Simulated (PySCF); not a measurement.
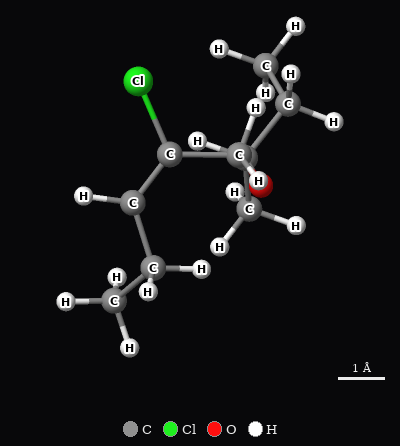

The input geometry (ball-and-stick view, seen at a tilt). Bond lengths as drawn: C–C 1.32 to 1.54 Å, C–Cl 1.74 Å, C–H 1.08 to 1.10 Å and C–O 1.41 to 1.43 Å.

## NMR shielding calculation of C9H17ClO

- system: C9H17ClO
- method: GIAO PBE0/6-31G* NMR shielding, non-relativistic, gas phase (PySCF 2.14.0)

The geometry comes from this level: GFN2-xTB. Figures and captions count atoms from 1; the log counts them from 0 in places.

## The input
```
{"job": {"xc": "PBE0", "basis": "6-31G*", "kind": "nmr", "pop": false}, "charge": 0, "multiplicity": 1}
C     -2.914776     1.078455    -1.394063
C     -2.675299    -0.278585    -0.735400
C     -2.382521    -0.117447     0.722614
C     -1.398122    -0.721062     1.372356
Cl    -1.197949    -0.428393     3.078347
C     -0.389100    -1.683336     0.787772
O      0.293084    -1.175022    -0.331501
C      1.127974    -0.044667    -0.082847
C      1.292727     0.664913    -1.422256
C      2.477338    -0.470813     0.512884
C      3.293733     0.705647     1.032232
H     -2.040791     1.715608    -1.278744
H     -3.112358     0.952789    -2.455839
H     -3.767014     1.581047    -0.941358
H     -1.852043    -0.793254    -1.227914
H     -3.577532    -0.889225    -0.841527
H     -3.039357     0.553084     1.261031
H      0.309666    -1.990745     1.576640
H     -0.905001    -2.576732     0.420188
H      0.617276     0.626570     0.624591
H      0.316595     0.915923    -1.827681
H      1.796986     0.006264    -2.124132
H      1.870773     1.575848    -1.303300
H      3.039944    -1.014591    -0.248218
H      2.293221    -1.158720     1.340794
H      4.205295     0.347600     1.505000
H      2.723893     1.267993     1.769119
H      3.572460     1.378208     0.225421
```

The first line tells a small driver script what to run in PySCF; the rest is the geometry in Å.

Run as:
```bash
OMP_NUM_THREADS=1 python <driver script> task.json out
```

## The program's output
```
coarse grid: 23024 points
cycle   1  E = -887.8895533519  dE =  1.193e+00  |g| = 6.875e-01  |ddm| = 4.644e+00
cycle   2  E = -887.8128703642  dE =  7.668e-02  |g| = 9.306e-01  |ddm| = 1.590e+00
cycle   3  E = -887.9944013961  dE = -1.815e-01  |g| = 1.450e-01  |ddm| = 1.044e+00
cycle   4  E = -887.9990458838  dE = -4.644e-03  |g| = 4.175e-02  |ddm| = 1.780e-01
cycle   5  E = -887.9994240605  dE = -3.782e-04  |g| = 1.599e-02  |ddm| = 4.994e-02
cycle   6  E = -887.9994791851  dE = -5.512e-05  |g| = 4.981e-03  |ddm| = 1.929e-02
cycle   7  E = -887.9994849881  dE = -5.803e-06  |g| = 7.395e-04  |ddm| = 5.572e-03
final grid: 215152 points
cycle   8  E = -887.9024028875  dE = -5.785e-05  |g| = 1.301e-02  |ddm| = 3.892e-02
cycle   9  E = -887.9023796939  dE =  2.319e-05  |g| = 1.697e-02  |ddm| = 2.728e-02
cycle  10  E = -887.9024437938  dE = -6.410e-05  |g| = 1.976e-03  |ddm| = 1.585e-02
cycle  11  E = -887.9024446071  dE = -8.133e-07  |g| = 2.903e-04  |ddm| = 2.253e-03
cycle  12  E = -887.9024446249  dE = -1.785e-08  |g| = 7.616e-05  |ddm| = 4.546e-04
cycle  13  E = -887.9024446264  dE = -1.465e-09  |g| = 2.692e-05  |ddm| = 1.376e-04
cycle  14  E = -887.9024446266  dE = -1.769e-10  |g| = 6.806e-06  |ddm| = 3.471e-05
```

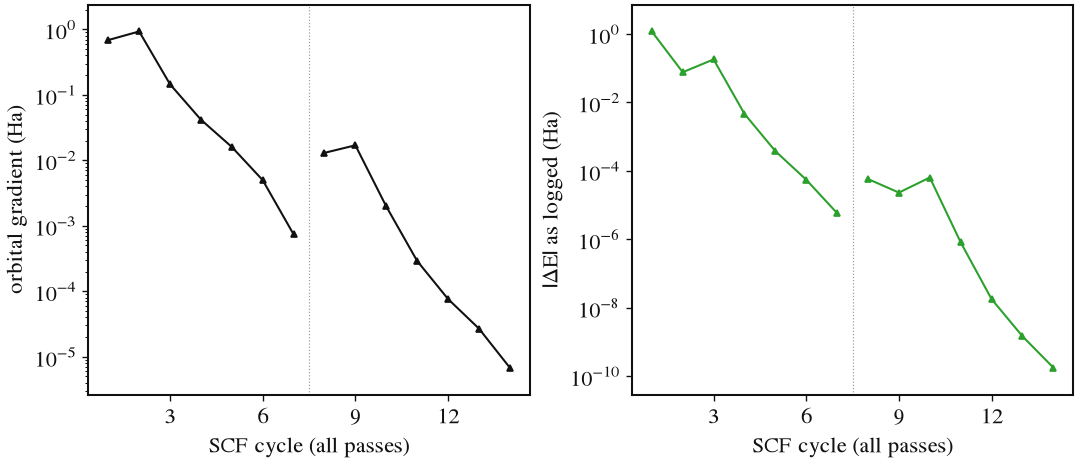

Convergence of the self-consistent field: orbital gradient and size of the energy change against the SCF cycle. The dotted line marks the change from a coarse to the final integration grid. The first 7 cycles use a coarse grid, the final grid takes over at cycle 8, and the field converges after 14 cycles in all.

```
converged SCF energy = -887.9024446266

GIAO shielding tensors (ppm)
atom      isotropic    diamagn.    paramagn.     s11        s22        s33       span
  0 C      180.866     248.433     -67.567    172.254    175.989    194.354     22.100
  1 C      172.889     247.444     -74.555    160.848    176.737    181.081     20.233
  2 C       63.897     254.263    -190.365    -31.763     78.656    144.799    176.562
  3 C       66.879     257.871    -190.991    -19.840    101.579    118.898    138.738
  4 Cl     715.441    1146.685    -431.244    546.269    583.527   1016.528    470.259
  5 C      127.353     243.260    -115.907     99.659    124.478    157.920     58.261
  6 O      269.766     394.258    -124.492    255.146    259.976    294.175     39.029
  7 C      124.193     242.127    -117.935     95.871    112.792    163.915     68.044
  8 C      174.564     251.885     -77.321    161.864    168.066    193.763     31.899
  9 C      169.593     247.107     -77.513    153.077    173.038    182.665     29.587
 10 C      183.662     246.989     -63.328    175.966    179.562    195.457     19.491
 11 H       31.377      31.463      -0.086     26.750     31.622     35.758      9.008
 12 H       31.218      29.892       1.326     27.194     28.471     37.989     10.795
 13 H       31.340      30.252       1.088     27.329     29.145     37.547     10.218
 14 H       29.108      32.954      -3.846     24.403     28.616     34.304      9.902
 15 H       30.393      29.976       0.417     25.356     29.194     36.630     11.274
 16 H       26.361      31.382      -5.021     23.089     25.230     30.763      7.674
 17 H       28.227      30.803      -2.576     23.637     29.058     31.986      8.348
 18 H       27.636      30.247      -2.611     24.229     27.041     31.640      7.411
 19 H       28.531      33.510      -4.978     25.617     28.205     31.772      6.155
 20 H       31.167      33.141      -1.974     25.649     30.801     37.050     11.401
 21 H       31.441      32.406      -0.966     28.118     29.418     36.786      8.668
 22 H       31.136      32.632      -1.496     26.196     30.687     36.525     10.329
 23 H       31.210      31.909      -0.698     27.363     30.328     35.940      8.576
 24 H       30.285      31.999      -1.713     24.996     31.652     34.208      9.212
 25 H       31.236      28.525       2.711     26.682     28.431     38.596     11.914
 26 H       31.591      29.932       1.658     27.004     30.809     36.960      9.956
 27 H       31.537      29.974       1.562     26.508     31.062     37.040     10.532
```

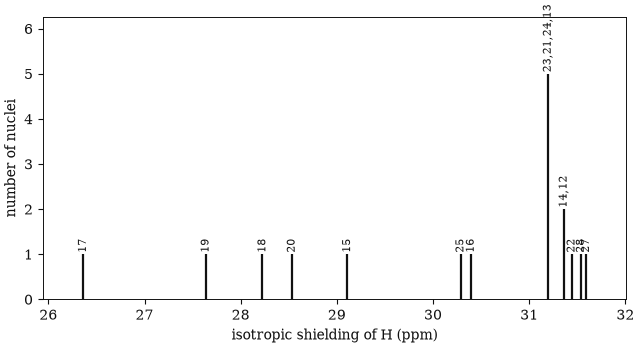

Isotropic shieldings of the hydrogen nuclei in this fixed geometry, labelled by atom number; shielding grows to the right, so chemical shift grows to the left. The least shielded is H17 (26.4 ppm), the most shielded H27 (31.6 ppm).

## Key numbers

- outcome: converged
- total energy: −887.902445 hartree
- HOMO: −6.79 eV
- LUMO: 0.21 eV
- dipole moment: 1.16 D
- isotropic shielding, C: 63.9 to 183.7 ppm
- isotropic shielding, Cl: 715.4 ppm
- isotropic shielding, O: 269.8 ppm
- isotropic shielding, H: 26.4 to 31.6 ppm
- hardware: 1 CPU thread, shared host
- wall time: 44 s
- peak memory: 1.1 GiB

Hardware: one thread of Arm Neoverse V1. The machine was shared with other jobs.
